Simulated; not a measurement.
## BNH3F: molecular dynamics (part 4 of 4)

Continued. System: BNH3F. Method: RKS r2SCANh-D4/def2-SVP. It belongs to a series of runs on one base structure; here: dynamics from the start.

Geometry of the input (Å):
```
B  0.0700  -0.0212  -0.0361
H  -0.0459  -0.6062  1.0125
N  1.2733  -0.0052  -0.7372
H  2.1020  -0.4770  -0.4080
H  1.3875  0.4804  -1.6175
F  -0.9850  0.6292  -0.5387
```

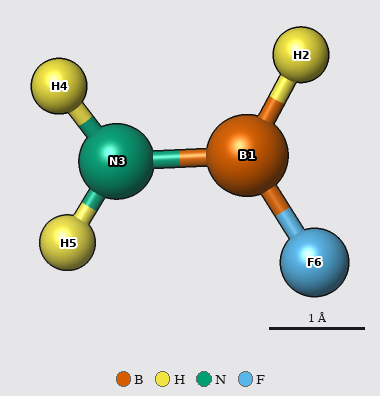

**Figure 1.** The geometry at step 150 of the log (ball-and-stick view, seen on its broad side; atoms are numbered from 1 in the order of the input).

**Results in brief**

| quantity | value |
| --- | --- |
| outcome | finished |
| mean temperature over the second half | 180 K |
| trajectory | 150 steps, 37.5 fs |
| ensemble | nve_milne |
| temperature in the input | 300.0 K |
| time step | 0.25 fs |
| potential energy (last step) | −4928.2208 eV |
| mean-field energy (last step) | −4928.2076 eV |
| largest force (length of the vector) (last step) | 1.168 eV/Å |
| hardware | 1 thread of Arm Neoverse V1, 24 GiB of memory available, shared host |
| wall time | 4.9 min |
| peak memory | 0.11 GiB |

**Remarks**

So short a trajectory is not equilibrated.
